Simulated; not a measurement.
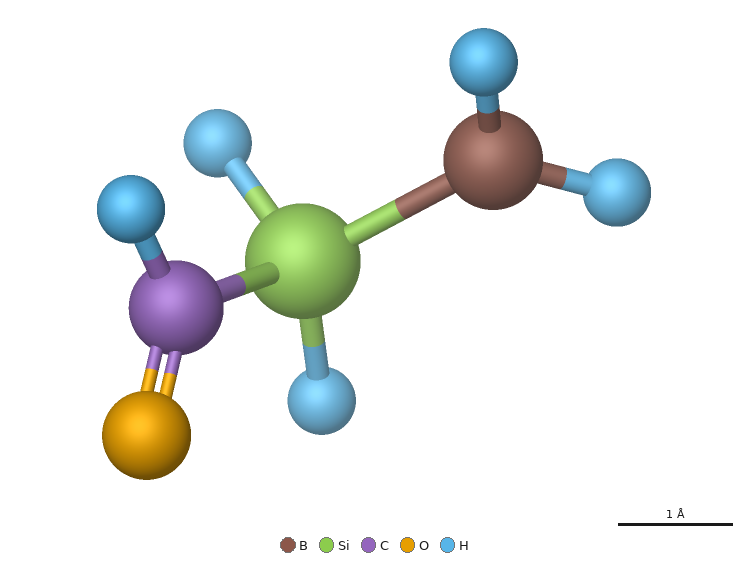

The picture shows the input geometry.

Input:

```yaml
crystal:
  periodic: [false, false, false]
  atoms:
    - {symbol: B, position_ang: [-0.950116, 0.849962, -1.073142]}
    - {symbol: Si, position_ang: [0.610784, -0.206031, -0.386539]}
    - {symbol: C, position_ang: [0.330634, -0.553651, 1.494472]}
    - {symbol: O, position_ang: [1.022800, -0.098396, 2.365799]}
    - {symbol: H, position_ang: [-2.057631, 0.518183, -0.766995]}
    - {symbol: H, position_ang: [-0.828791, 1.799433, -1.786880]}
    - {symbol: H, position_ang: [1.958063, 0.387565, -0.570734]}
    - {symbol: H, position_ang: [0.541989, -1.540923, -1.055878]}
    - {symbol: H, position_ang: [-0.539232, -1.202442, 1.762897]}
basis:
  gaussian: {orbitals: "6-31G*"}
hamiltonian: {xc: {name: revPBE}}
md: {timestep: 1 fs, n_steps: 20, ensemble: nvt_nose_hoover, temperature: 1000, initial_velocities: maxwell_boltzmann, seed: 606}
```

Command:

```sh
dft run in.yaml --threads 2 --pin off --events-out ev --progress --plain --max-ram 4352MiB
```

Result (its end):

```
mean field -11713.85670825 eV, -430.4762940910 hartree, gradient 1.5e-5 eV, S^2 0.000000; 1 other end points of the search recorded, 0 dependent functions left out
the calculation of the forces begins
reference -11713.85674761 eV, -430.4762955373 hartree; 19, 19 occupied and 55, 55 virtual orbitals, 869 factors
md step    20: t =    20.00 fs  T =   720.3 K  F+E_penalty+E_count = -11713.85670825 eV  E_kin = 0.651701 eV  conserved = -11713.21040778 eV  (28 SCF iters)
Total energy: -11713.85674761 eV, -430.4762955373 hartree
Atom 0 at    -1.057275     0.771320    -1.302687 Å, force     0.866354    -0.065455    -0.020847 eV/Å
Atom 1 at     0.609231    -0.125380    -0.371780 Å, force    -0.055783     0.249597    -0.323245 eV/Å
Atom 2 at     0.319500    -0.407577     1.593882 Å, force    -1.380662    -0.044995    -1.289036 eV/Å
Atom 3 at     1.138482    -0.302244     2.470203 Å, force     1.123779     0.105291     0.793367 eV/Å
Atom 4 at    -2.141536     0.263113    -1.042737 Å, force     0.337266     0.326322    -0.021188 eV/Å
Atom 5 at    -0.926188     1.588093    -2.216937 Å, force    -0.212342    -0.392876     0.459103 eV/Å
Atom 6 at     2.120687     0.174953    -0.621370 Å, force    -0.950766     0.055557     0.050556 eV/Å
Atom 7 at     0.280977    -1.386031    -1.179499 Å, force     0.183439    -0.106853     0.334824 eV/Å
Atom 8 at    -0.770507    -0.587143     1.851758 Å, force     0.088716    -0.126587     0.016465 eV/Å
Dipole moment:    -0.301721     0.041563    -0.265974 e Å
```

Self-consistency was reached.

The run behind this (9 atoms in its input) took 23 s of wall time on 2 threads of Arm Neoverse V1. The host was shared, so the time is rough. The program was a development build.
